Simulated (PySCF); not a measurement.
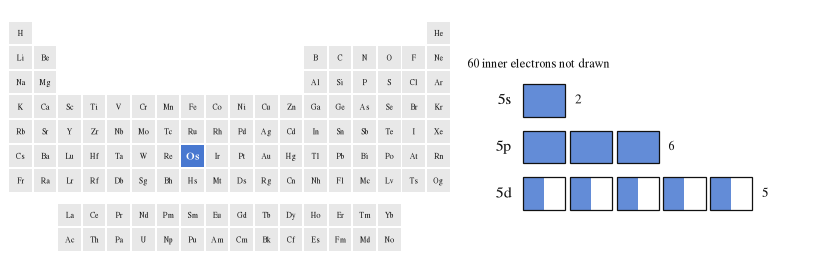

Fig. 1: Left, the place of osmium in the periodic table; right, the outer shells of the nominal configuration: a box for each of the 2l + 1 orbitals, shaded by the share of the shell that is filled, with the electron count at the right.

# Atomic calculation for Os³⁺

- system: Os³⁺, configuration 1s2 2s2 2p6 3s2 3p6 3d10 4s2 4p6 4d10 4f14 5s2 5p6 5d5, multiplicity 6.
- method: unrestricted MN15, aug-cc-pVQZ-PP with ECP60, scalar-relativistic core potential (PySCF)

Input:
```python
from pyscf import gto, scf, dft, mp, cc
mol = gto.M(atom="Os 0 0 0", charge=3, spin=5, symmetry="D2h",
            basis="aug-cc-pVQZ-PP",
            ecp="aug-cc-pVQZ-PP")
mf = dft.UKS(mol, xc="MN15")
mf.irrep_nelec = {'Ag': (3, 1), 'B1g': (1, 0), 'B2g': (1, 0), 'B3g': (1, 0), 'B1u': (1, 1), 'B2u': (1, 1), 'B3u': (1, 1)}
mf.kernel()
```

The script is an equivalent of what the driver set up; the driver started from orbitals of its own, so the log can be shorter than this script's would be, and it computed the properties (radii, ⟨L²⟩, response) afterwards. It held the occupations shell by shell, which the script's counts by irreducible representation don't always enforce.

Log (extracts):
```
damping factor = 0
level_shift factor = 0
DIIS = <class 'pyscf.scf.diis.CDIIS'>
diis_start_cycle = 1
diis_space = 10
diis_damp = 0
SCF conv_tol = 1e-09
SCF conv_tol_grad = None
number electrons alpha = 9  beta = 4
XC functionals = MN15
    H. S. Yu, X. He, S. L. Li, and D. G. Truhlar.,  Chem. Sci. 7, 5032-5051 (2016)
    H. S. Yu, X. He, S. L. Li, and D. G. Truhlar.,  Chem. Sci. 7, 5032-5051 (2016)
cycle= 1 E= -88.7039790104397  delta_E= -0.00824  |g|= 0.0274  |ddm|= 0.197
cycle= 2 E= -88.704123866252  delta_E= -0.000145  |g|= 0.0117  |ddm|= 0.0152
cycle= 3 E= -88.7041540773177  delta_E= -3.02e-05  |g|= 0.000311  |ddm|= 0.00553
cycle= 4 E= -88.7041541071768  delta_E= -2.99e-08  |g|= 1.09e-05  |ddm|= 0.000159
cycle= 5 E= -88.7041541072233  delta_E= -4.65e-11  |g|= 8e-07  |ddm|= 9.55e-06
converged SCF energy = -88.7041541072233  <S^2> = 8.7514445  2S+1 = 6.0004815
```

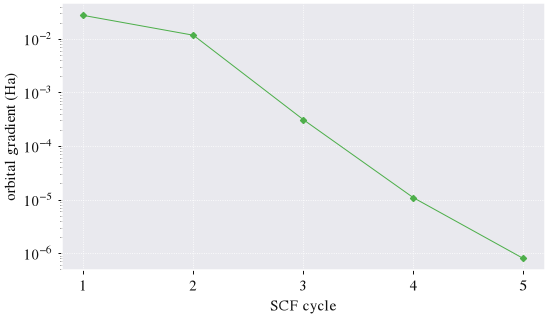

Fig. 2: Convergence: orbital gradient against the SCF cycle. The residual falls at every step. It goes from 0.027 to 8.0×10⁻⁷ in 5 steps.

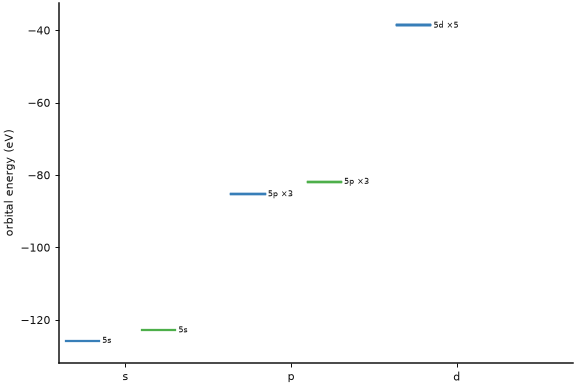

Fig. 3: Orbital energies of the mean field, from the top down to −125.8 eV, by angular momentum, α spin at the left of each column and β at the right; ×n counts the orbitals under one label. The highest filled orbital is 5d α at −38.6 eV, the lowest empty one d β at −30.1 eV.

Results in brief:

```tsv
quantity	value
outcome	converged
total energy (valence electrons, under a core potential)	−88.704154 hartree
⟨S²⟩	8.751
SCF iterations	5
hardware	1 CPU thread, shared host
CPU time	3.9 s (integrals apart)
```
